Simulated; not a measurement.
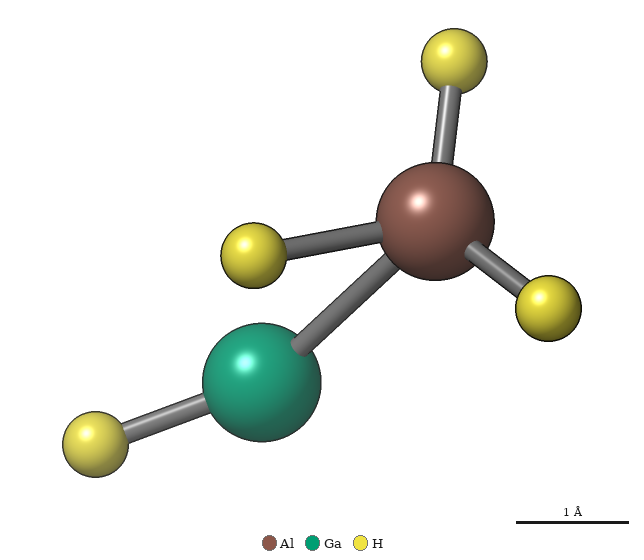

The structure as it stands in the input.

Input:

```yaml
crystal:
  periodic: [false, false, false]
  atoms:
    - {symbol: Al, position_ang: [-0.037113, -1.036675, -0.021971]}
    - {symbol: Ga, position_ang: [-0.433748, 1.326780, -0.510416]}
    - {symbol: H, position_ang: [-1.139585, -1.699990, 0.898294]}
    - {symbol: H, position_ang: [0.928338, -1.745837, -1.055476]}
    - {symbol: H, position_ang: [0.727897, 0.286031, 0.752576]}
    - {symbol: H, position_ang: [-0.003689, 2.805693, -0.109206]}
basis:
  gaussian: {orbitals: "6-31G*"}
hamiltonian: {xc: {name: BLYP}, dispersion: d3bj}
md: {timestep: 0.5 fs, n_steps: 20, ensemble: nvt_langevin, temperature: 300, initial_velocities: maxwell_boltzmann, friction: 0.01, seed: 38}
```

It was started with:

```sh
dft run in.yaml --threads 2 --pin off --events-out ev --progress --plain --max-ram 4352MiB
```

Output (its end):

```
mean field -59032.68996264 eV, -2169.4113423327 hartree, gradient 2.6e-5 eV, S^2 0.000000; 0 other end points of the search recorded, 0 dependent functions left out
the calculation of the forces begins
reference -59032.69032591 eV, -2169.4113556826 hartree; 24, 24 occupied and 38, 38 virtual orbitals, 780 factors
md step    18: t =     9.00 fs  T =   173.2 K  F+E_penalty+E_count = -59032.89426337 eV  E_kin = 0.134326 eV  (22 SCF iters)
these checks for a lower state are left out or cut short: starts, cluster_reference, orbital_swaps, neighbouring_geometries, increment
780 factors; their error is unknown
mean field -59032.68352646 eV, -2169.4111058073 hartree, gradient 1.6e-5 eV, S^2 0.000000; 0 other end points of the search recorded, 0 dependent functions left out
the calculation of the forces begins
reference -59032.68388975 eV, -2169.4111191581 hartree; 24, 24 occupied and 38, 38 virtual orbitals, 780 factors
md step    19: t =     9.50 fs  T =   174.1 K  F+E_penalty+E_count = -59032.88811417 eV  E_kin = 0.135034 eV  (27 SCF iters)
these checks for a lower state are left out or cut short: starts, cluster_reference, orbital_swaps, neighbouring_geometries, increment
780 factors; their error is unknown
mean field -59032.67598026 eV, -2169.4108284895 hartree, gradient 1.7e-5 eV, S^2 0.000000; 0 other end points of the search recorded, 0 dependent functions left out
the calculation of the forces begins
reference -59032.67634357 eV, -2169.4108418409 hartree; 24, 24 occupied and 38, 38 virtual orbitals, 780 factors
780 factors; their error is unknown
mean field -59032.67598026 eV, -2169.4108284895 hartree, gradient 1.6e-5 eV, S^2 0.000000; 1 other end points of the search recorded, 0 dependent functions left out
the calculation of the forces begins
reference -59032.67634357 eV, -2169.4108418409 hartree; 24, 24 occupied and 38, 38 virtual orbitals, 780 factors
md step    20: t =    10.00 fs  T =   164.1 K  F+E_penalty+E_count = -59032.88084409 eV  E_kin = 0.127273 eV  (26 SCF iters)
Total energy: -59032.88120740 eV, -2169.4183704480 hartree
Atom 0 at    -0.066925    -1.046781    -0.014378 Å, force     0.050270    -0.039585     0.868086 eV/Å
Atom 1 at    -0.425080     1.338654    -0.506293 Å, force     0.057975     0.233477    -0.227858 eV/Å
Atom 2 at    -1.153823    -1.601124     1.047614 Å, force     0.073705     0.082389    -0.309698 eV/Å
Atom 3 at     1.054295    -1.886930    -0.736705 Å, force    -0.019240    -0.094785    -0.364246 eV/Å
Atom 4 at     0.788410     0.258113     0.767476 Å, force    -0.109441     0.065105    -0.028797 eV/Å
Atom 5 at    -0.003888     2.897256    -0.221681 Å, force    -0.053270    -0.246601     0.062513 eV/Å
Dipole moment:    -0.123525     0.257312    -0.177060 e Å
```

The calculation finished and met its thresholds.

Run time: the run behind this (6 atoms in its input) took 19 s on 2 threads of Arm Neoverse V1. The host was shared, and the program was a development build.
